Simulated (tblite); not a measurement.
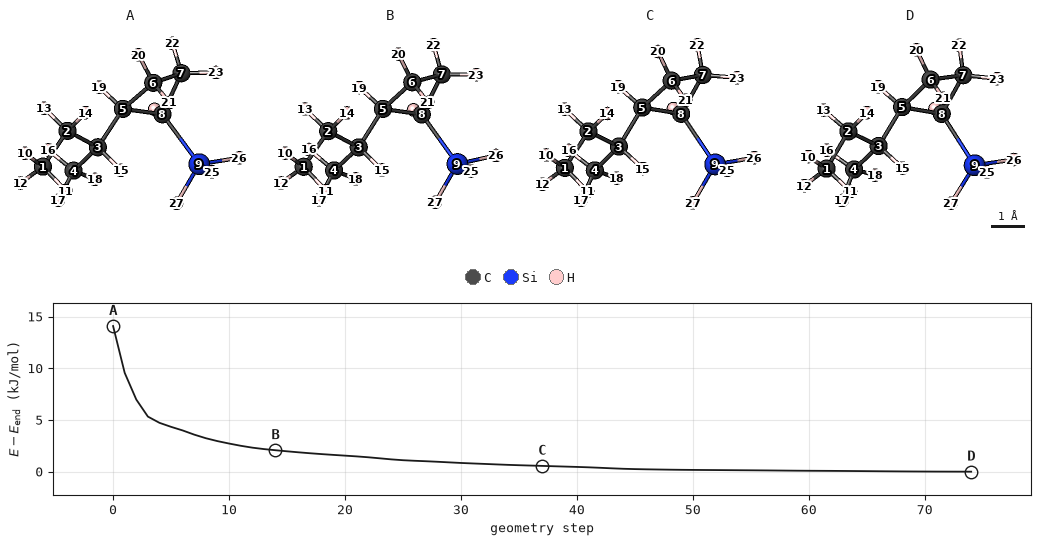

Frames of a relaxation of C8H18Si, marked on the history of the run. Style: ball-and-stick. Shown at a tilt.

Level of theory: tblite 0.8.0, GFN2-xTB geometry optimisation, gas phase. 

Describe the path.

Answer. Over 74 geometry steps the energy falls by 14.1 kJ/mol. The largest moves after the best rigid fit, 0.23 Å, are those of H atoms. Largest moves by element: H 0.23 Å, Si 0.16 Å, C 0.14 Å. Near-neighbour distances that change, for instance: H–Si 1.496 → 1.466 Å, C–Si 1.927 → 1.899 Å, C–C 1.565 → 1.546 Å, C–H 1.109 → 1.096 Å. Bond angles that change, for instance: C–Si–H 110.3° → 106.7°, C–C–C 123.3° → 119.9°, C–C–H 114.1° → 111.8°. From step 0 to 14: an H atom moves most (0.14 Å), energy −12.0 kJ/mol. From step 14 to 37: an H atom moves most (0.12 Å), energy −1.52 kJ/mol. From step 37 to 74: an H atom moves most (0.12 Å), energy −0.56 kJ/mol.

```json
{"step": "0", "E − E(0), kJ/mol": "0.00"}
{"step": "1", "E − E(0), kJ/mol": "-4.53"}
{"step": "2", "E − E(0), kJ/mol": "-7.11"}
{"step": "3", "E − E(0), kJ/mol": "-8.76"}
{"step": "4", "E − E(0), kJ/mol": "-9.36"}
{"step": "5", "E − E(0), kJ/mol": "-9.75"}
{"step": "6", "E − E(0), kJ/mol": "-10.10"}
{"step": "7", "E − E(0), kJ/mol": "-10.51"}
{"step": "8", "E − E(0), kJ/mol": "-10.85"}
{"step": "9", "E − E(0), kJ/mol": "-11.13"}
{"step": "10", "E − E(0), kJ/mol": "-11.37"}
{"step": "13", "E − E(0), kJ/mol": "-11.90"}
{"step": "17", "E − E(0), kJ/mol": "-12.31"}
{"step": "20", "E − E(0), kJ/mol": "-12.54"}
{"step": "23", "E − E(0), kJ/mol": "-12.80"}
{"step": "27", "E − E(0), kJ/mol": "-13.08"}
{"step": "30", "E − E(0), kJ/mol": "-13.25"}
{"step": "34", "E − E(0), kJ/mol": "-13.43"}
{"step": "37", "E − E(0), kJ/mol": "-13.53"}
{"step": "40", "E − E(0), kJ/mol": "-13.63"}
{"step": "44", "E − E(0), kJ/mol": "-13.81"}
{"step": "47", "E − E(0), kJ/mol": "-13.88"}
{"step": "50", "E − E(0), kJ/mol": "-13.92"}
{"step": "54", "E − E(0), kJ/mol": "-13.95"}
{"step": "57", "E − E(0), kJ/mol": "-13.97"}
{"step": "61", "E − E(0), kJ/mol": "-14.01"}
{"step": "64", "E − E(0), kJ/mol": "-14.03"}
{"step": "67", "E − E(0), kJ/mol": "-14.06"}
{"step": "71", "E − E(0), kJ/mol": "-14.08"}
{"step": "74", "E − E(0), kJ/mol": "-14.09"}
```

Cost: the GFN2-xTB geometry optimisation behind this (27 atoms in its input) took 2.7 s on one thread of Intel Xeon at 2.5 GHz, with a peak memory of 0.18 GiB. The host was shared, so the time is rough.
